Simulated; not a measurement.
# ScI₃ seen along its three axes

ScI₃ (space group Imma, No. 74), a = 7.989 Å, b = 10.639 Å and c = 7.384 Å. The picture shows the structure after relaxing cell and atoms with PBEsol.

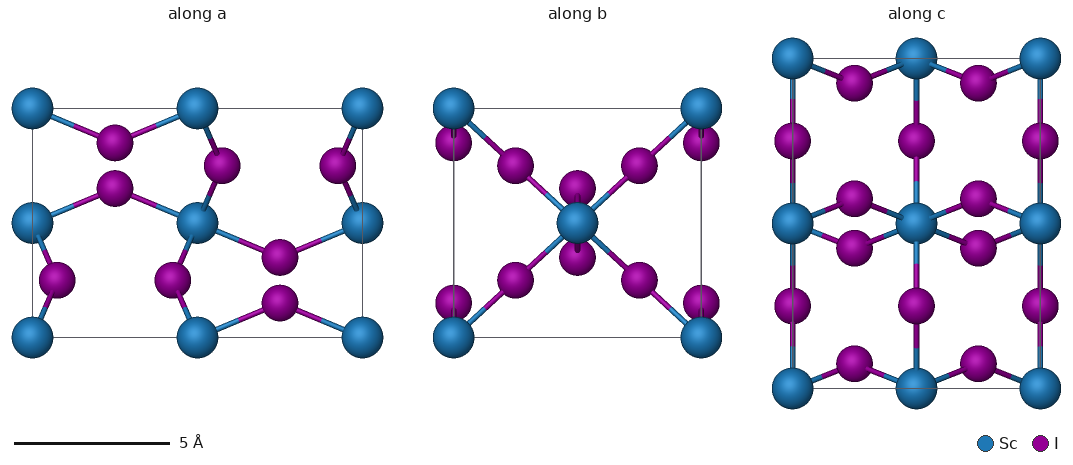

All three outlines are rectangles: b and c (10.64 by 7.38 Å) down a, a and c (7.99 by 7.38 Å) down b and a and b (7.99 by 10.64 Å) down c.

Atoms that lie behind one another merge in such a view: the 29 balls drawn show at 17 places down a, 15 places down b and 23 places down c.

The structure was constructed for the calculation and doesn't come from an experiment.

Cost of the run (cell relaxation, PBEsol, ScI3, 8 atoms, k-mesh 6×6×6, cutoff 420 eV): 98 s of wall time on 4 threads of Intel Xeon 6975P-C (Granite Rapids), shared host.
